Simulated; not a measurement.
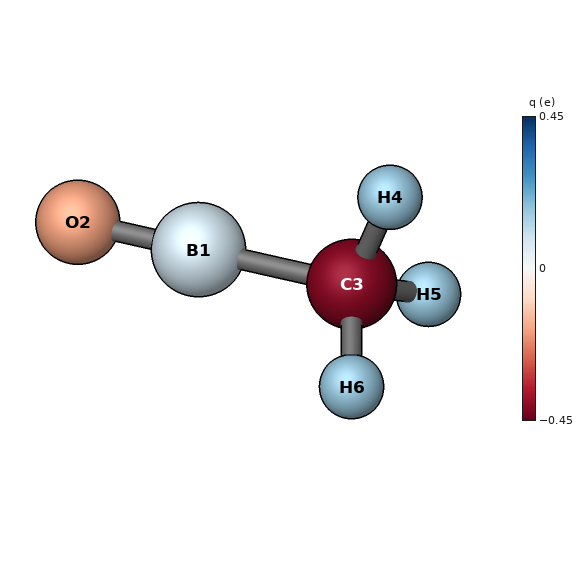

Atoms are coloured by their Mulliken charges. Computed geometry: PBE0-D4/def2-TZVP optimisation. Properties computed with RKS PBE0-D4/def2-TZVP.

Question: Which atom carries the highest charge (most positive or least negative)?

Answer: H4, H5, H6 (0.17 e).

Question: And the lowest?

Answer: C3 (−0.41 e).

Give the Mulliken charges atom by atom.

```json
{"atom": "B1", "value (e)": "0.08"}
{"atom": "O2", "value (e)": "−0.18"}
{"atom": "C3", "value (e)": "−0.41"}
{"atom": "H4", "value (e)": "0.17"}
{"atom": "H5", "value (e)": "0.17"}
{"atom": "H6", "value (e)": "0.17"}
```

Mulliken values depend strongly on the basis set and can even reverse the polarity of a bond.

Cost: the PBE0-D4/def2-TZVP vibrational analysis behind this (6 atoms in its input) needed 29 s (wall time) on 2 threads of Arm Neoverse V1. The host was shared, so the time is rough. The program was a development build.
